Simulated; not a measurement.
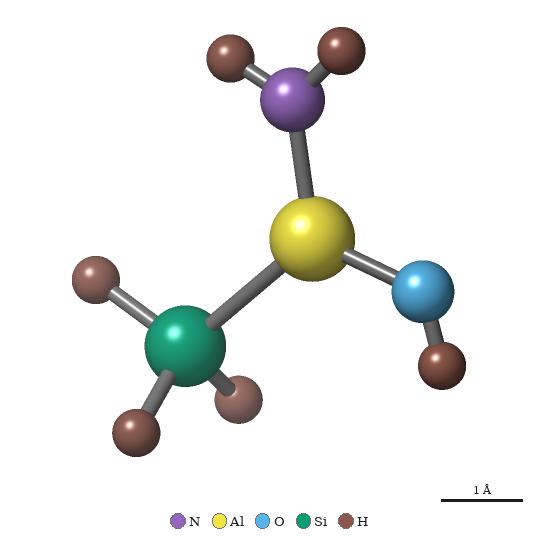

The structure as it stands in the input.

Input:

```yaml
crystal:
  periodic: [false, false, false]
  atoms:
    - {symbol: N, position_ang: [-0.661210, 1.119613, -1.592061]}
    - {symbol: Al, position_ang: [0.382225, 0.142215, -0.561919]}
    - {symbol: O, position_ang: [1.940649, -0.176269, -1.159320]}
    - {symbol: Si, position_ang: [-0.411617, -0.687078, 1.598222]}
    - {symbol: H, position_ang: [-0.400443, 1.493205, -2.490583]}
    - {symbol: H, position_ang: [-1.604862, 1.381704, -1.360290]}
    - {symbol: H, position_ang: [2.593852, -0.693071, -0.693002]}
    - {symbol: H, position_ang: [-0.370341, -2.176746, 1.663738]}
    - {symbol: H, position_ang: [-1.815705, -0.269942, 1.875949]}
    - {symbol: H, position_ang: [0.430651, -0.184831, 2.722265]}
basis:
  gaussian: {orbitals: "6-31G*"}
hamiltonian: {xc: {name: PBE}, dispersion: d3bjatm}
md: {timestep: 0.5 fs, n_steps: 30, ensemble: nvt_nose_hoover, temperature: 700, initial_velocities: maxwell_boltzmann, seed: 939}
```

It was started with:

```sh
dft run in.yaml --threads 2 --pin off --events-out ev --progress --plain --max-ram 4352MiB
```

Output (its end):

```
mean field -18097.89800178 eV, -665.0854843696 hartree, gradient 7.5e-6 eV, S^2 0.000000; 1 other end points of the search recorded, 0 dependent functions left out
the calculation of the forces begins
reference -18097.89804991 eV, -665.0854861383 hartree; 24, 24 occupied and 56, 56 virtual orbitals, 997 factors
md step    30: t =    15.00 fs  T =   331.0 K  F+E_penalty+E_count = -18098.06879444 eV  E_kin = 0.342326 eV  conserved = -18097.72805512 eV  (27 SCF iters)
Total energy: -18098.06884257 eV, -665.0917626527 hartree
Atom 0 at    -0.773953     1.194354    -1.661114 Å, force     0.629192    -0.319306     0.866091 eV/Å
Atom 1 at     0.352977     0.107371    -0.621035 Å, force    -0.557091     0.458771    -0.305414 eV/Å
Atom 2 at     2.036340    -0.199172    -1.114616 Å, force    -0.424423     0.272272     1.181113 eV/Å
Atom 3 at    -0.386398    -0.726523     1.634395 Å, force     0.142191     0.327343    -0.398441 eV/Å
Atom 4 at    -0.246073     1.611953    -2.435957 Å, force    -0.300362     0.169065    -0.021883 eV/Å
Atom 5 at    -1.556128     1.826862    -1.363291 Å, force     0.911331    -0.851889    -0.230977 eV/Å
Atom 6 at     2.491946    -0.234001    -0.218142 Å, force    -0.200810    -0.109744    -1.097738 eV/Å
Atom 7 at    -0.677857    -2.152586     2.004410 Å, force    -0.011549    -0.039481    -0.248295 eV/Å
Atom 8 at    -1.603345     0.093893     1.865055 Å, force    -0.440647     0.047294     0.160948 eV/Å
Atom 9 at     0.552703    -0.239162     2.690545 Å, force     0.252168     0.045675     0.094596 eV/Å
Dipole moment:    -0.068393     0.240693     0.057727 e Å
```

Self-consistency was reached.

Cost: the run behind this (10 atoms in its input) took 48 s of wall time on 2 threads of Arm Neoverse V1. The host was shared with other jobs. The program was a development build.
